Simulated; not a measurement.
## Single-point calculation, with input and output: EuHg$_{2}$ (part 1 of 2)

System: EuHg$_{2}$ (P6/mmm, 6 atoms in the cell).
Method: DFT r2SCAN, scalar-relativistic, plane waves, PAW, spin-polarised.

It belongs to a series of runs on one base structure; here: antiferromagnetic, doubled cell, propagation vector (0, 0, 1/2). Figures and captions count atoms from 1; the log counts them from 0 in places.

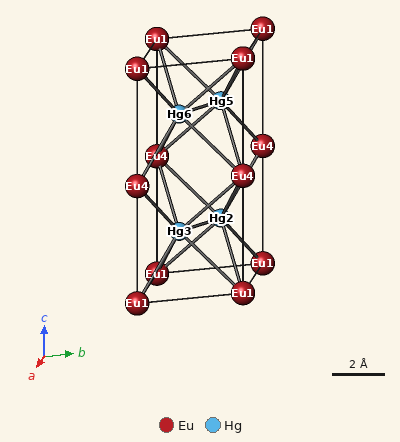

**Figure 1.** The input geometry (ball-and-stick view of the cell of the calculation, seen slightly off an axis; atoms are numbered from 1 in the order of the input). An atom can appear more than once, as a periodic image.

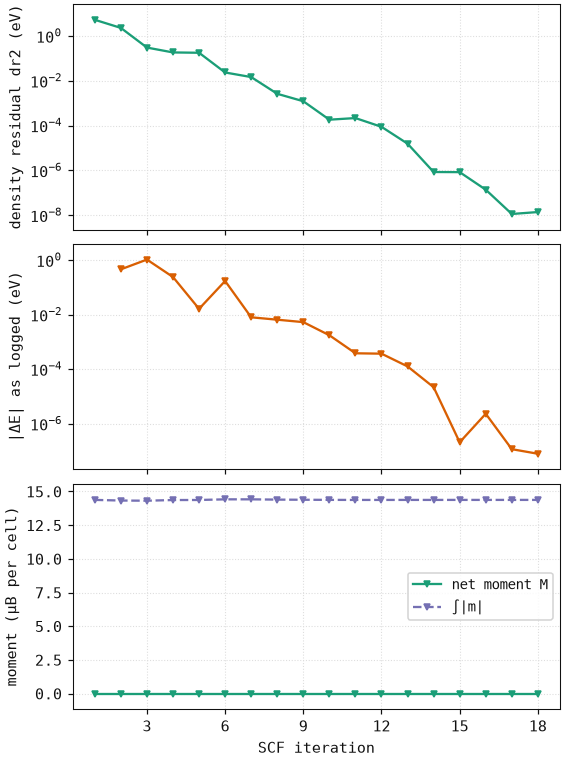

**Figure 2.** Convergence of the self-consistent field: density residual dr2, size of the energy change and magnetic moment against the SCF iteration. The residual falls almost steadily, with no more than small rises. The net moment stays at 0.0 μB per cell.

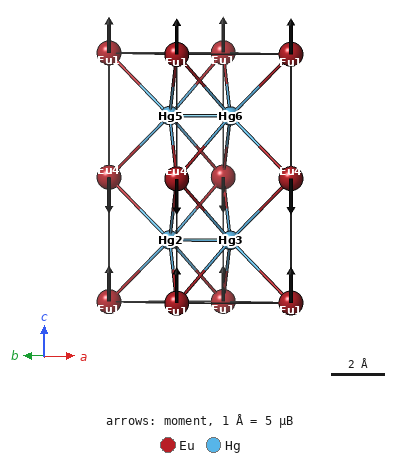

**Figure 3.** Magnetic moments of the sites as black arrows (ball-and-stick view of the cell of the calculation, seen at an oblique angle; atoms are numbered from 1 in the order of the input); small moments hardly show. The run is collinear, so the axis drawn is arbitrary. Site moments: Eu1 (6.92 μB); Eu4 (−6.92 μB). They are counted near the atoms and needn't add up to the moment of the cell.

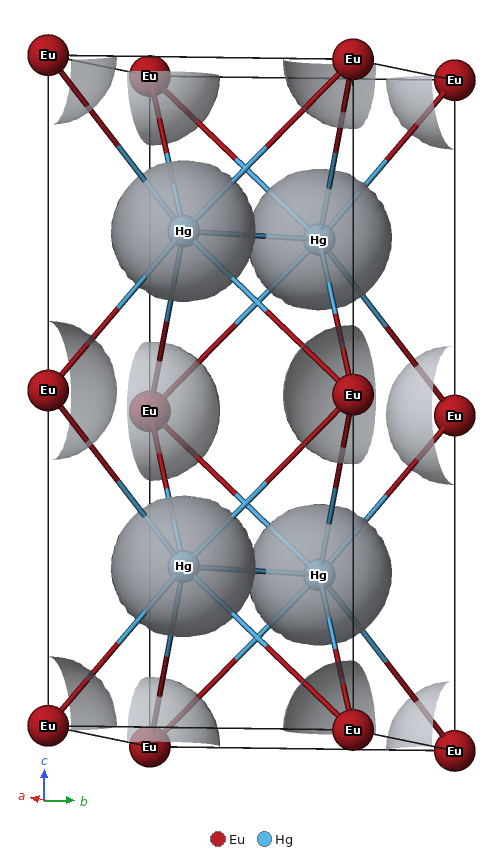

**Figure 4.** Isosurface of the valence pseudo-density at 0.8 e/Å³ (grey), seen at an oblique angle. Sticks mark near contacts. The outline is the cell set on symmetry axes of the magnetic structure. At this value the density breaks into separate islands; it holds about 80 % of the electrons treated as valence (semicore included). It is pinched off along the Hg–Hg (2.53 Å) and Eu–Hg (3.47 Å) contacts. On the grid the lowest density along these lines, outside the cores, is 0.54 e/Å³ (Hg–Hg, 2.53 Å) and 0.1 e/Å³ (Eu–Hg, 3.47 Å). The fields are those of the smooth PAW valence density.

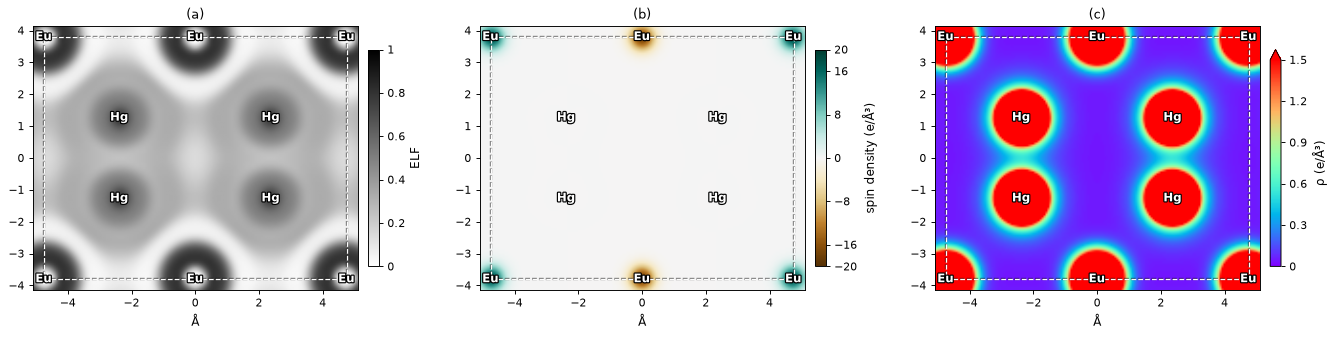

**Figure 5.** (a) ELF; (b) magnetisation density (up minus down); (c) valence electron density on the (110) plane of the conventional cell of the magnetic structure. Hg–Hg (2.53 Å): ρ at the midpoint is about 0.54 e/Å³; the ELF is about 0.25 at the midpoint (no localised pair between them). Eu–Hg (3.47 Å): ρ is about 0.11 e/Å³ halfway; the ELF is about 0.15 at the midpoint; no localised pair between them. Away from the nuclei the density in this plane falls to 0.04 e/Å³ at its lowest. The strong features right at Eu and Hg lie inside the PAW spheres (semicore, d or f shells) and say nothing about bonding. The cell of the calculation (6 atoms) carries 0.0 μB net.

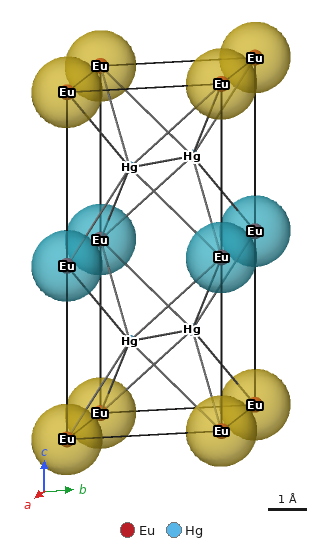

**Figure 6.** Isosurfaces of the spin density at +0.15 (yellow) and −0.15 e/Å³ (cyan), seen slightly off an axis. Sticks mark near contacts. The outline is the cell set on symmetry axes of the magnetic structure. The cell of the calculation (6 atoms) carries 0.0 μB net.

The input that produced these results follows, with the program's output.

### Input
```yaml
crystal:
  lattice:
    - [4.388569816, 0.0, 0.0]
    - [-2.194284908, 3.8006129469, 0.0]
    - [0.0, 0.0, 9.503553817]
  atoms:
    - { symbol: Eu, position: [0.0, 0.0, 0.0], spin: 7.0 }
    - { symbol: Hg, position: [0.3333333333, 0.6666666667, 0.25] }
    - { symbol: Hg, position: [0.6666666667, 0.3333333333, 0.25] }
    - { symbol: Eu, position: [0.0, 0.0, 0.5], spin: -7.0 }
    - { symbol: Hg, position: [0.3333333333, 0.6666666667, 0.75] }
    - { symbol: Hg, position: [0.6666666667, 0.3333333333, 0.75] }
basis:
  ecutwfc: 500
  ecutrho_ratio: 4
kpoints:
  mp_grid: { grid: [10, 10, 4] }
hamiltonian:
  xc: r2scan
scf:
  occupations: { method: gaussian, width: 0.05 }
output:
  forces: true
  stress: true
  eigenvalues: true
  populations: true
  write_density: true
  write_potential: true
  elf: true
  volumetric_format: npy
magnetization:
  spin_polarized: true
```

Run as:
```bash
dft run input.yaml --threads 8 --pin off --max-ram 15360MiB --backend cpu --events-out ev --progress --plain --runs-dir out
```

### Output
```
Eu: projections on atomic orbitals take those of the free atom [Kr 4d10] 4f7 5s2 5p6 5d0 6s2, of charge +0.00 (hamiltonian.pseudopotentials.projection_atoms); the dataset's partial waves leave at most 1.0e-3 of an orbital's norm unspanned inside its sphere
Engine: dft, aarch64-unknown-linux-gnu
Pseudopotentials: kind: paw
Pseudopotential: Eu, paw, valence charge 17, recommended cutoff 500 eV (meta_gga), Eu.paw
Pseudopotential: Hg, paw, valence charge 20, recommended cutoff 500 eV (meta_gga), Hg.paw
Functional definition: r2SCAN
  parameter k0 = 0.174
  parameter k1 = 0.065
  parameter a1 = 4.9479
  exchange = r2scan_x(k0 = k0, k1 = k1, a1 = a1)
  correlation = r2scan_c
Crystal: 6 atoms, lattice volume = 158.512 Å³
Basis set: ecut = 500 eV, 3983 PW (Γ), exchange–correlation on 144×144×288 points (64 copies of the dense FFT grid, shifted against one another)
Bands: 77, of which v1, the nominal top of the filled ones, is band 57 counted from 1 (56 counted from 0)
Symmetry: 24 space group operations
Space group: P6/mmm (ITA 191), of the structure as read, at distance tolerance 5.4e-5 Å
Magnetic group: BNS 191.242 (UNI 1472), of the structure as read, at distance tolerance 5.4e-5 Å
k-points: 42 of 400
Non-local potential: Eu, projectors of the file, l = 0: 3, l = 1: 2, l = 2: 2, l = 3: 3
Non-local potential: Hg, projectors of the file, l = 0: 3, l = 1: 2, l = 2: 2, l = 3: 1
PAW form: soft (Blöchl's): semilocal exchange-correlation on the pseudo side does not see the compensation charge
PAW frozen core: Eu, regenerated for the run's functional (the file was generated under x = pbe(κ = 0.804, μ = 0.2195149727645171), c = pbe(β = 0.06672455060314922))
PAW frozen core: Hg, regenerated for the run's functional (the file was generated under x = pbe(κ = 0.804, μ = 0.2195149727645171), c = pbe(β = 0.06672455060314922))
PAW one-centre angular grid: Eu, 2702 points (default); XC on 160 Gauss nodes
PAW one-centre angular grid: Hg, 590 points (default); XC on 160 Gauss nodes
Initial density: superposition of atomic densities (chi_scale 0.1, normalization cell)
Starting moments: Σ|m| = 14 μB on 2 of 6 sites
Starting magnetic order: antiferromagnet; a translation exchanges its spin sublattices: spin-degenerate at every k-point
Initial wavefunctions: pseudopotential atomic-orbital guess
Functional: x = r2scan, c = r2scan; τ floored in thin density (d = 2e-4 eV/Å³)
```

The r2SCAN single point behind this (6 atoms in its input) took 39 s of wall time on 8 threads of Arm Neoverse N1, with a peak memory of 1.8 GiB. The host was shared, so the time is rough. The program was a development build.
